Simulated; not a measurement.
# C: what a guessed cell relaxes into, part 2 of 3

The task: take a trial cell of C to zero force and stress.

DFT PBE, scalar-relativistic, plane waves, PAW. Earlier steps stand in the parts before.

## Step 4: A loose first relaxation

Contents of input.yaml:

```yaml
crystal:
  lattice:
    - [1.37341775, 0.0, 0.0]
    - [0.0, 1.37341775, 0.0]
    - [0.0, 0.0, 3.09311398]
  atoms:
    - { symbol: C, position: [0.5, 0.5, 0.0] }
basis:
  ecutwfc: 420
kpoints:
  mp_grid: { grid: [12, 12, 6] }
hamiltonian:
  xc: pbe
scf:
  occupations: { method: gaussian, width: 0.1 }
  lower_state_search: "off"
output:
  forces: true
  stress: true
  eigenvalues: true
relax:
  adjacent_minimum: "off"
  f_tol: 0.04
  max_steps: 70
  cell: { stress_tol: 0.4 }
```

Launch:

```bash
> dft run input.yaml --threads 1 --pin off --max-ram 2560MiB --backend cpu --events-out ev --progress --plain --runs-dir out
```

Log:

```text
Warning: RAYON_NUM_THREADS=1 ignored (pool sized by the plan → 1); use --threads N
Engine: dft, x86_64-unknown-linux-gnu
Pseudopotentials: kind: paw
Pseudopotential: C, paw, valence charge 4, recommended cutoff 420 eV (normal), C.paw
Functional definition: PBE
  parameter kappa = 0.804
  parameter beta = 0.06672455060314922
  exchange = pbe_x(kappa = kappa, mu = beta*pi^2/3)
  correlation = pbe_c(beta = beta)
Crystal: 1 atoms, lattice volume = 5.834 Å³
Basis set: ecut = 420 eV, 127 PW (Γ), exchange–correlation on 20×20×48 points (8 copies of the dense FFT grid, shifted against one another)
Bands: 6, of which v1, the nominal top of the filled ones, is band 2 counted from 1 (1 counted from 0)
Symmetry: 16 space group operations
Space group: P4/mmm (ITA 123), of the structure as read, at distance tolerance 1.8e-5 Å
k-points: 112 of 864
Non-local potential: C, projectors of the file, l = 0: 2, l = 1: 2, l = 2: 1
PAW form: soft (Blöchl's): semilocal exchange-correlation on the pseudo side does not see the compensation charge
PAW one-centre angular grid: C, 110 points (default); XC on 64 Gauss nodes
Initial density: superposition of atomic densities (neutral atoms: chi_scale 0, normalization atom), corrected by the library's trained network
Initial wavefunctions: pseudopotential atomic-orbital guess
Functional: x = pbe(κ = 0.804, μ = 0.2195149727645171), c = pbe(β = 0.06672455060314922)
SCF iter   1: F=—  HF=-246.368787 eV  |F-HF|=—  |Δ(HF+E_count)|=         —  Δρ=2.23e-2  dr2=9.73e-3  ethr=1.77e-3  ⟨swp⟩=4.7  Hψ=5607  notcnv=0
preconditioner: auto → none  [metal: Δε(μ)=0.023 eV  Ē_g=28.890 eV  σ=0.100 eV  W_gap=0.13  n_scr=2 (ndim 8)  ℏωp=30.7 eV  f_vac=0.000  D(μ)=0.39/eV (n_scr^D=2)  sad-step TF]
SCF iter   2: F=—  HF=-246.371854 eV  |F-HF|=—  |Δ(HF+E_count)|=   3.07e-3  Δρ=1.32e-2  dr2=3.52e-3  ethr=2.43e-4  ⟨swp⟩=1.0  Hψ=1568  notcnv=0
SCF iter   3: F=—  HF=-246.374576 eV  |F-HF|=—  |Δ(HF+E_count)|=   2.72e-3  Δρ=1.84e-3  dr2=1.62e-4  ethr=8.80e-5  ⟨swp⟩=2.2  Hψ=1081  notcnv=0
SCF iter   4: F=—  HF=-246.374555 eV  |F-HF|=—  |Δ(HF+E_count)|=   2.14e-5  Δρ=3.95e-4  dr2=4.49e-6  ethr=4.05e-6  ⟨swp⟩=1.4  Hψ=739  notcnv=0
SCF iter   5: F=—  HF=-246.374563 eV  |F-HF|=—  |Δ(HF+E_count)|=   8.42e-6  Δρ=7.14e-5  dr2=2.50e-7  ethr=1.12e-7  ⟨swp⟩=2.3  Hψ=890  notcnv=0
SCF iter   6: F=-246.374563 eV  HF=-246.374563 eV  |F-HF|=2.08e-10  |Δ(HF+E_count)|=   2.08e-8  Δρ=3.22e-6  dr2=2.47e-10  ethr=2.50e-9  ⟨swp⟩=5.1  Hψ=3445  notcnv=0
SCF 1 converged in 6 iterations: F = -246.374563 eV  dr2 = 2.47e-10
relax step   1: F+E_penalty+E_count = -246.37456341 eV  Δ(F+E_penalty+E_count) = +0.000e0 eV  max|allowed force component| = 0.000e0 eV/Å  Δτ_max = 0.0000 Å  P = +239.368 GPa  Ω = 5.834 Å³  (6 SCF iters, dr2 threshold 1.00e-7 eV, accepted)
Crystal: 1 atoms, lattice volume = 6.414 Å³
Initial density: handed on by an earlier stage of this run
Initial wavefunctions: those handed on with the density
iter 1 solved again at ethr=2.82e-3 eV; its pass at ethr=3.10e-3 eV (dr2=1.13e-1 eV) is discarded
SCF iter   1: F=—  HF=-247.417864 eV  |F-HF|=—  |Δ(HF+E_count)|=         —  Δρ=3.80e-2  dr2=1.12e-1  ethr=2.82e-3  ⟨swp⟩=1.0  Hψ=7222  notcnv=0
preconditioner: auto → none  [metal: Δε(μ)=0.033 eV  Ē_g=26.686 eV  σ=0.100 eV  W_gap=0.19  n_scr=2 (ndim 8)  ℏωp=29.3 eV  f_vac=0.000  D(μ)=0.30/eV (n_scr^D=2)]
SCF iter   2: F=—  HF=-247.376602 eV  |F-HF|=—  |Δ(HF+E_count)|=   4.13e-2  Δρ=5.14e-3  dr2=1.38e-3  ethr=2.80e-3  ⟨swp⟩=2.6  Hψ=1209  notcnv=0
SCF iter   3: F=—  HF=-247.376594 eV  |F-HF|=—  |Δ(HF+E_count)|=   7.59e-6  Δρ=1.50e-3  dr2=7.20e-5  ethr=3.46e-5  ⟨swp⟩=1.7  Hψ=799  notcnv=0
SCF iter   4: F=—  HF=-247.376668 eV  |F-HF|=—  |Δ(HF+E_count)|=   7.40e-5  Δρ=1.94e-4  dr2=2.88e-6  ethr=1.80e-6  ⟨swp⟩=2.0  Hψ=853  notcnv=0
SCF iter   5: F=—  HF=-247.376667 eV  |F-HF|=—  |Δ(HF+E_count)|=   8.71e-7  Δρ=4.77e-5  dr2=1.17e-7  ethr=7.20e-8  ⟨swp⟩=1.5  Hψ=765  notcnv=0
SCF iter   6: F=-247.376667 eV  HF=-247.376667 eV  |F-HF|=5.82e-9  |Δ(HF+E_count)|=   4.21e-8  Δρ=1.41e-5  dr2=9.44e-9  ethr=2.50e-9  ⟨swp⟩=4.4  Hψ=2524  notcnv=0
SCF 2 converged in 6 iterations: F = -247.376667 eV  dr2 = 9.44e-9
relax step   2: F+E_penalty+E_count = -247.37666739 eV  Δ(F+E_penalty+E_count) = -1.002e0 eV  max|allowed force component| = 0.000e0 eV/Å  Δτ_max = 0.0000 Å  P = +135.900 GPa  Ω = 6.414 Å³  energy of the carried Pulay correction = -2.634e-3 eV  (6 SCF iters, dr2 threshold 1.00e-7 eV, accepted)
Crystal: 1 atoms, lattice volume = 7.058 Å³
Basis set: ecut = 420 eV, 151 PW (Γ), exchange–correlation on 20×20×48 points (8 copies of the dense FFT grid, shifted against one another)
iter 1 solved again at ethr=2.11e-3 eV; its pass at ethr=3.10e-3 eV (dr2=8.45e-2 eV) is discarded
SCF iter   1: F=—  HF=-247.961912 eV  |F-HF|=—  |Δ(HF+E_count)|=         —  Δρ=3.12e-2  dr2=8.27e-2  ethr=2.11e-3  ⟨swp⟩=1.0  Hψ=7117  notcnv=0
preconditioner: auto → none  [metal: Δε(μ)=0.072 eV  Ē_g=24.831 eV  σ=0.100 eV  W_gap=0.37  n_scr=2 (ndim 8)  ℏωp=28.0 eV  f_vac=0.000  D(μ)=0.47/eV (n_scr^D=2)]
SCF iter   2: F=—  HF=-247.930715 eV  |F-HF|=—  |Δ(HF+E_count)|=   3.12e-2  Δρ=6.27e-3  dr2=2.55e-3  ethr=2.07e-3  ⟨swp⟩=2.6  Hψ=1218  notcnv=0
SCF iter   3: F=—  HF=-247.930257 eV  |F-HF|=—  |Δ(HF+E_count)|=   4.58e-4  Δρ=1.17e-3  dr2=3.94e-5  ethr=6.36e-5  ⟨swp⟩=1.7  Hψ=831  notcnv=0
SCF iter   4: F=—  HF=-247.930318 eV  |F-HF|=—  |Δ(HF+E_count)|=   6.15e-5  Δρ=2.09e-4  dr2=2.06e-6  ethr=9.85e-7  ⟨swp⟩=1.6  Hψ=763  notcnv=0
SCF iter   5: F=-247.930317 eV  HF=-247.930317 eV  |F-HF|=3.42e-8  |Δ(HF+E_count)|=   7.17e-7  Δρ=5.61e-5  dr2=9.31e-8  ethr=2.50e-9  ⟨swp⟩=3.9  Hψ=3367  notcnv=0
SCF 3 converged in 5 iterations: F = -247.930317 eV  dr2 = 9.31e-8
relax step   3: F+E_penalty+E_count = -247.93031746 eV  Δ(F+E_penalty+E_count) = -5.537e-1 eV  max|allowed force component| = 0.000e0 eV/Å  Δτ_max = 0.0000 Å  P = +64.252 GPa  Ω = 7.058 Å³  energy of the carried Pulay correction = -5.295e-3 eV  (5 SCF iters, dr2 threshold 1.00e-7 eV, accepted)
[... from here on, the SCF cycles and remarks between the steps are left out ...]
relax step   4: F+E_penalty+E_count = -248.16491584 eV  Δ(F+E_penalty+E_count) = -2.346e-1 eV  max|allowed force component| = 0.000e0 eV/Å  Δτ_max = 0.0000 Å  P = +18.380 GPa  Ω = 8.040 Å³  energy of the carried Pulay correction = -9.226e-3 eV  (6 SCF iters, dr2 threshold 1.00e-7 eV, accepted)
relax step   5: F+E_penalty+E_count = -248.19304853 eV  Δ(F+E_penalty+E_count) = -2.813e-2 eV  max|allowed force component| = 0.000e0 eV/Å  Δτ_max = 0.0000 Å  P = -3.721 GPa  Ω = 8.711 Å³  energy of the carried Pulay correction = -1.156e-2 eV  (5 SCF iters, dr2 threshold 1.00e-7 eV, accepted)
relax step   6: F+E_penalty+E_count = -248.19500213 eV  Δ(F+E_penalty+E_count) = -1.954e-3 eV  max|allowed force component| = 0.000e0 eV/Å  Δτ_max = 0.0000 Å  P = -1.131 GPa  Ω = 8.466 Å³  energy of the carried Pulay correction = -1.058e-2 eV  (4 SCF iters, dr2 threshold 1.00e-7 eV, accepted)
relax step   7: F+E_penalty+E_count = -248.19519312 eV  Δ(F+E_penalty+E_count) = -1.910e-4 eV  max|allowed force component| = 0.000e0 eV/Å  Δτ_max = 0.0000 Å  P = -0.410 GPa  Ω = 8.532 Å³  energy of the carried Pulay correction = -1.090e-2 eV  (4 SCF iters, dr2 threshold 1.00e-7 eV, accepted)
relax step   8: F+E_penalty+E_count = -248.19485377 eV  Δ(F+E_penalty+E_count) = +3.393e-4 eV  max|allowed force component| = 0.000e0 eV/Å  Δτ_max = 0.0000 Å  P = +0.067 GPa  Ω = 8.618 Å³  energy of the carried Pulay correction = -1.128e-2 eV  (4 SCF iters, dr2 threshold 1.00e-7 eV, accepted)
relax step   9: F+E_penalty+E_count = -248.25125359 eV  Δ(F+E_penalty+E_count) = -5.640e-2 eV  max|allowed force component| = 0.000e0 eV/Å  Δτ_max = 0.0000 Å  P = +6.196 GPa  Ω = 8.618 Å³  stress off target by 7.28e0 GPa  SCF on the basis re-selected at this cell (its energy is not comparable with the rows above)  (6 SCF iters)
relax step  10: F+E_penalty+E_count = -248.25849412 eV  Δ(F+E_penalty+E_count) = -7.241e-3 eV  max|allowed force component| = 0.000e0 eV/Å  Δτ_max = 0.0000 Å  P = +0.966 GPa  Ω = 9.059 Å³  energy of the carried Pulay correction = -1.998e-3 eV  (5 SCF iters, dr2 threshold 1.00e-7 eV, accepted)
relax step  11: F+E_penalty+E_count = -248.26014468 eV  Δ(F+E_penalty+E_count) = -1.651e-3 eV  max|allowed force component| = 0.000e0 eV/Å  Δτ_max = 0.0000 Å  P = +0.124 GPa  Ω = 9.479 Å³  energy of the carried Pulay correction = -4.522e-3 eV  (4 SCF iters, dr2 threshold 1.00e-7 eV, accepted)
relax step  12: F+E_penalty+E_count = -248.25900643 eV  Δ(F+E_penalty+E_count) = +1.138e-3 eV  max|allowed force component| = 0.000e0 eV/Å  Δτ_max = 0.0000 Å  P = -0.339 GPa  Ω = 9.712 Å³  energy of the carried Pulay correction = -6.241e-3 eV  (4 SCF iters, dr2 threshold 1.00e-7 eV, accepted)
relax step  13: F+E_penalty+E_count = -248.25911565 eV  Δ(F+E_penalty+E_count) = -1.092e-4 eV  max|allowed force component| = 0.000e0 eV/Å  Δτ_max = 0.0000 Å  P = -0.193 GPa  Ω = 9.700 Å³  energy of the carried Pulay correction = -6.144e-3 eV  (2 SCF iters, dr2 threshold 1.00e-7 eV, accepted)
relax step  14: F+E_penalty+E_count = -248.26786013 eV  Δ(F+E_penalty+E_count) = -8.744e-3 eV  max|allowed force component| = 0.000e0 eV/Å  Δτ_max = 0.0000 Å  P = +0.075 GPa  Ω = 9.700 Å³  stress off target by 1.23e0 GPa  SCF on the basis re-selected at this cell (its energy is not comparable with the rows above)  (5 SCF iters)
relax step  15: F+E_penalty+E_count = -248.26865843 eV  Δ(F+E_penalty+E_count) = -7.983e-4 eV  max|allowed force component| = 0.000e0 eV/Å  Δτ_max = 0.0000 Å  P = -0.069 GPa  Ω = 9.946 Å³  energy of the carried Pulay correction = -8.422e-4 eV  (4 SCF iters, dr2 threshold 1.00e-7 eV, accepted)
relax step  16: F+E_penalty+E_count = -248.26832365 eV  Δ(F+E_penalty+E_count) = +3.348e-4 eV  max|allowed force component| = 0.000e0 eV/Å  Δτ_max = 0.0000 Å  P = +0.056 GPa  Ω = 10.314 Å³  energy of the carried Pulay correction = -2.384e-3 eV  (5 SCF iters, dr2 threshold 1.00e-7 eV, accepted)
relax step  17: F+E_penalty+E_count = -248.27194246 eV  Δ(F+E_penalty+E_count) = -3.619e-3 eV  max|allowed force component| = 0.000e0 eV/Å  Δτ_max = 0.0000 Å  P = +0.193 GPa  Ω = 10.314 Å³  stress off target by 7.59e-1 GPa  SCF on the basis re-selected at this cell (its energy is not comparable with the rows above)  (5 SCF iters)
relax step  18: F+E_penalty+E_count = -248.27178291 eV  Δ(F+E_penalty+E_count) = +1.595e-4 eV  max|allowed force component| = 0.000e0 eV/Å  Δτ_max = 0.0000 Å  P = +0.255 GPa  Ω = 10.692 Å³  energy of the carried Pulay correction = -1.188e-3 eV  (4 SCF iters, dr2 threshold 1.00e-7 eV, accepted)
relax step  19: F+E_penalty+E_count = -248.27342219 eV  Δ(F+E_penalty+E_count) = -1.639e-3 eV  max|allowed force component| = 0.000e0 eV/Å  Δτ_max = 0.0000 Å  P = +0.440 GPa  Ω = 10.692 Å³  stress off target by 4.49e-1 GPa  SCF on the basis re-selected at this cell (its energy is not comparable with the rows above)  (4 SCF iters)
relax step  20: F+E_penalty+E_count = -248.27308858 eV  Δ(F+E_penalty+E_count) = +3.336e-4 eV  max|allowed force component| = 0.000e0 eV/Å  Δτ_max = 0.0000 Å  P = -0.450 GPa  Ω = 10.910 Å³  energy of the carried Pulay correction = -6.560e-4 eV  (4 SCF iters, dr2 threshold 1.00e-7 eV, accepted)
relax step  21: F+E_penalty+E_count = -248.27294366 eV  Δ(F+E_penalty+E_count) = +1.449e-4 eV  max|allowed force component| = 0.000e0 eV/Å  Δτ_max = 0.0000 Å  P = -0.032 GPa  Ω = 11.003 Å³  energy of the carried Pulay correction = -9.383e-4 eV  (3 SCF iters, dr2 threshold 1.00e-7 eV, accepted)
iter 1 solved again at ethr=5.05e-7 eV; its pass at ethr=3.10e-3 eV (dr2=2.02e-5 eV) is discarded
SCF iter   1: F=—  HF=-248.274034 eV  |F-HF|=—  |Δ(HF+E_count)|=         —  Δρ=1.79e-4  dr2=5.59e-7  ethr=5.05e-7  ⟨swp⟩=2.0  Hψ=7298  notcnv=0
preconditioner: auto → LDOS  [metal: Δε(μ)=0.007 eV  Ē_g=20.406 eV  σ=0.100 eV  W_gap=0.04  n_scr=2 (ndim 8)  ℏωp=22.4 eV  f_vac=0.207  D(μ)=0.80/eV (n_scr^D=4)  β→1.0]
SCF iter   2: F=—  HF=-248.274042 eV  |F-HF|=—  |Δ(HF+E_count)|=   7.71e-6  Δρ=2.28e-5  dr2=1.30e-8  ethr=1.40e-8  ⟨swp⟩=2.0  Hψ=900  notcnv=0
SCF iter   3: F=—  HF=-248.274042 eV  |F-HF|=—  |Δ(HF+E_count)|=   2.90e-8  Δρ=7.90e-6  dr2=1.66e-9  ethr=1.60e-11  ⟨swp⟩=5.7  Hψ=3405  notcnv=0
SCF iter   4: F=-248.274042 eV  HF=-248.274042 eV  |F-HF|=1.04e-10  |Δ(HF+E_count)|=  5.66e-10  Δρ=2.58e-6  dr2=1.60e-10  ethr=1.60e-11  ⟨swp⟩=4.1  Hψ=1787  notcnv=0
SCF 22 converged in 4 iterations: F = -248.274042 eV  dr2 = 1.60e-10
relax step  22: F+E_penalty+E_count = -248.27404183 eV  Δ(F+E_penalty+E_count) = -1.098e-3 eV  max|allowed force component| = 0.000e0 eV/Å  Δτ_max = 0.0000 Å  P = +0.043 GPa  Ω = 11.003 Å³  stress off target by 2.56e-1 GPa  SCF on the basis re-selected at this cell (its energy is not comparable with the rows above)  (4 SCF iters)
basis re-selected at this cell: Δ(F+E_penalty+E_count) = -1.098e-3 eV, ΔP = +0.076 GPa vs the last step (what re-selecting the basis moved, of the pressure what is left beyond the Pulay correction that the steps carried, after the strain that the cell walked since its last selection, with what the two solves' SCF thresholds leave and, on support functions, any second-order correction that the steps lacked; it is no measure of the basis error at this ecutwfc). This SCF's stress stands 2.56e-1 GPa from its target on what of the cell is left free (relax.cell.stress_tol is 4.00e-1 GPa) and its largest allowed force component is 0.00e0 eV/Å (relax.f_tol is 4.00e-2 eV/Å): within both
SCF converged after 4 iterations
Free energy (F): -248.274042 eV
Harris-Foulkes:  -248.274042 eV  (|F-HF|=1.04e-10)
Internal energy: -248.270059 eV  (E = F + TS)
E sigma→0 (E₀):  -248.272050 eV
Entropy (-TS):   -0.003983 eV (-3.983 meV/atom)
Fermi energy:    4.512855 eV
--- Per-component energies (eV) ---
  E_band       = -13.511963
  E_kinetic    = 86.100872
  E_local      = -199.132560  (includes V_loc(G=0)·N_el)
  E_nonlocal   = 27.367236
  E_hartree    = 68.051898
  E_xc         = -47.140181
  E_vxc        = -58.334173  (∫ρ·V_xc dr)
  E_paw        = -98.404859  (= ΣΔE_a)
  E_vpaw       = -5.617133  (= ΣTr[D̂ρ^β])
  E_aug_tail   = 0.000006  (compensation charges beyond the density's cutoff)
  E_ewald      = -85.112470
  E_smearing   = -0.003983  (= −TS)
  E_closure    = 0.000000  (closes the sum)
  Σ components = -248.274042   (vs F -248.274042, Δ=0.00e0)
--- Forces (eV/Å), atoms counted from 1 ---
  atom   1  C     -0.00000000    -0.00000000     0.00000000
  max |Σ_I F_I| component: 4.93e-31 eV/Å
--- Stress (GPa, compression-positive) ---
       -0.063467       0.000000      -0.000000
        0.000000      -0.063467      -0.000000
       -0.000000      -0.000000       0.256399
  P = ⅓ Tr σ = 0.0432 GPa (0.432 kbar)
--- Band table (eV; the first three rows and the last of 112) ---
  k-point 0: bands = ["-14.7942", "-2.2477", "8.1379", "20.1979", "20.1979", "23.1977"]
  k-point 1: bands = ["-14.7837", "-2.4024", "8.7932", "20.1951", "20.1951", "21.0769"]
  k-point 2: bands = ["-14.7625", "-2.6873", "10.4818", "17.7480", "20.1942", "20.1942"]
  k-point 111: bands = ["1.5898", "1.5898", "12.2528", "13.1604", "18.5304", "29.3444"]
--- Relaxed structure (17 steps of the walk, 17 accepted, 5 SCFs on fresh bases) ---
  F+E_penalty+E_count = -248.27404183 eV   max|allowed force component| = 0.000e0 eV/Å   (the final SCF, on the basis selected at the relaxed cell)
  cell:  # Å, volume = 11.0033 Å³
    - [1.6216115204092012, 5.142537184481122e-34, 4.766562518944534e-32]
    - [2.8651278599251965e-33, 1.6216115204092012, -7.236284466734149e-33]
    - [1.0833955886578594e-31, -1.629704629003975e-32, 4.1843465848624355]
  atoms:
    - { symbol: C, position: [0.5, 0.5, 0.0] }
```

Wall time 33 s (1 thread of Intel Xeon at 2.50GHz (Skylake/Cascade Lake), shared host); peak memory 0.29 GiB.

Relaxation path:

| step | energy from step 1 (eV/cell) | largest force component (eV/Å) | pressure (GPa) | volume (Å³) |
| --- | --- | --- | --- | --- |
| 1 | 0.0000 | 0.0000 | 239.37 | 5.83 |
| 2 | -1.0021 | 0.0000 | 135.90 | 6.41 |
| 3 | -1.5558 | 0.0000 | 64.25 | 7.06 |
| 4 | -1.7904 | 0.0000 | 18.38 | 8.04 |
| 5 | -1.8185 | 0.0000 | -3.72 | 8.71 |
| 6 | -1.8204 | 0.0000 | -1.13 | 8.47 |
| 7 | -1.8206 | 0.0000 | -0.41 | 8.53 |
| 8 | -1.8203 | 0.0000 | 0.07 | 8.62 |
| 9 | -1.8767 | 0.0000 | 6.20 | 8.62 |
| 10 | -1.8839 | 0.0000 | 0.97 | 9.06 |
| 11 | -1.8856 | 0.0000 | 0.12 | 9.48 |
| 12 | -1.8844 | 0.0000 | -0.34 | 9.71 |
| 13 | -1.8846 | 0.0000 | -0.19 | 9.70 |
| 14 | -1.8933 | 0.0000 | 0.07 | 9.70 |
| 15 | -1.8941 | 0.0000 | -0.07 | 9.95 |
| 16 | -1.8938 | 0.0000 | 0.06 | 10.31 |
| 17 | -1.8974 | 0.0000 | 0.19 | 10.31 |
| 18 | -1.8972 | 0.0000 | 0.26 | 10.69 |
| 19 | -1.8989 | 0.0000 | 0.44 | 10.69 |
| 20 | -1.8985 | 0.0000 | -0.45 | 10.91 |
| 21 | -1.8984 | 0.0000 | -0.03 | 11.00 |
| 22 | -1.8995 | 0.0000 | 0.04 | 11.00 |

Step 1 is the start. Steps 9, 14, 17, 19, 22 each repeat the geometry before them on a plane-wave basis chosen anew, so the energy can jump there without any move. The walk judges its steps with a correction for the finite basis (Pulay term) that this column leaves out, so accepted steps can climb here and lower ones be refused.

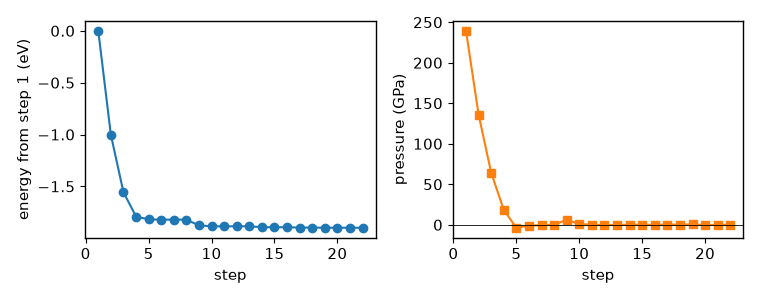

Energy and pressure along the relaxation.

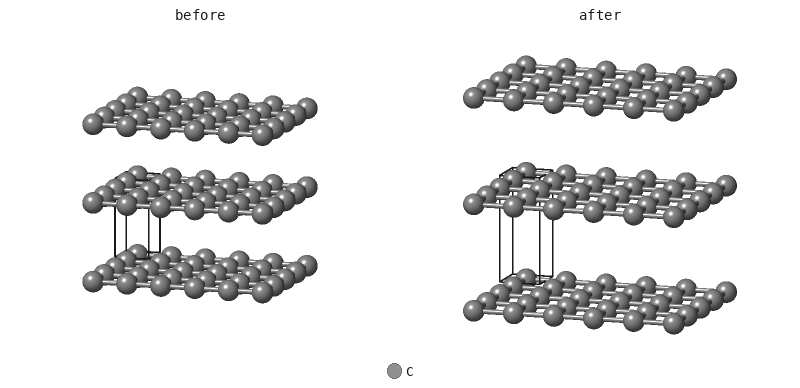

The structure before (left) and after (right) the relaxation, drawn at the same scale.

|  | before | after | change |
| --- | --- | --- | --- |
| a (Å) | 1.373 | 1.622 | +18.1 % |
| b (Å) | 1.373 | 1.622 | +18.1 % |
| c (Å) | 3.093 | 4.184 | +35.3 % |
| volume (Å³/atom) | 5.83 | 11.00 | +88.6 % |
| shortest distance (Å) | 1.373 | 1.622 | +18.1 % |
| space group (0.01 Å) | P4/mmm | P4/mmm | same |

The end holds layers, chains or molecules that no bond joins, and this functional has no dispersion term, so the space between them comes out too large.

Forces and stress were held to the start's 16 operations: a distortion of lower symmetry was not tested.

## Step 5: Spin check on a coarse mesh

Contents of input.yaml:

```yaml
crystal:
  lattice:
    - [1.6216115204, 0.0, 0.0]
    - [0.0, 1.6216115204, 0.0]
    - [0.0, 0.0, 4.1843465849]
  atoms:
    - { symbol: C, position: [0.5, 0.5, 0.0], spin: 1.0 }
basis:
  ecutwfc: 420
kpoints:
  mp_grid: { grid: [10, 10, 4] }
hamiltonian:
  xc: pbe
scf:
  occupations: { method: gaussian, width: 0.1 }
  lower_state_search: "off"
output:
  forces: true
  stress: true
  eigenvalues: true
  populations: true
magnetization:
  spin_polarized: true
```

Launch:

```bash
> dft run input.yaml --threads 1 --pin off --max-ram 2560MiB --backend cpu --events-out ev --progress --plain --runs-dir out
```

Log, cut to the lines that bear on the results:

```text
[...]
SCF converged after 14 iterations
Magnetization: 0.0000 μB (2.0000 up, 2.0000 down)
Absolute magnetization: 0.0000 μB (∫|ρ↑−ρ↓|, with the PAW one-centre terms)
Spin contamination: 0.0000 ħ² per cell (⟨S²⟩ above its minimum at these occupations)
Per-site moments (μB) at R_I (Å): [(1.6716249462069668e-7, 0.6689147521650001)]
Free energy (F): -248.406581 eV
[...]
E sigma→0 (E₀):  -248.406083 eV
[...]
       -3.496950       0.000000       0.000000
        0.000000      -3.496950       0.000000
        0.000000       0.000000       0.112118
  P = ⅓ Tr σ = -2.2939 GPa (-22.939 kbar)
--- Band table (eV; the first three rows and the last of 126) ---
  k-point 0 ↑: bands = ["-14.8438", "-2.2672", "8.1571", "20.1388", "20.1388", "23.2014", "29.9720"]
[...]
--- Löwdin populations: 1 site ---
  site symbol       q [e]    m [muB]
     0      C      3.9630     0.0000
  spilling = 0.009242 (of n_electrons = 4.000000)
```

Run time: 3.2 s. Hardware: 1 thread of Intel Xeon at 2.50GHz (Skylake/Cascade Lake), shared host; peak memory 0.26 GiB.

Per atom:

```csv
atom,Löwdin electrons
C1,3.96
```

The same cell is solved with trial moments on C. The largest site moment that stays is 0.00 μB and the cell's total 0.00 μB. The workflow keeps spin only above 0.25 μB on a site, so the next run goes without spin.

(Part 2 of 3 ends here.)
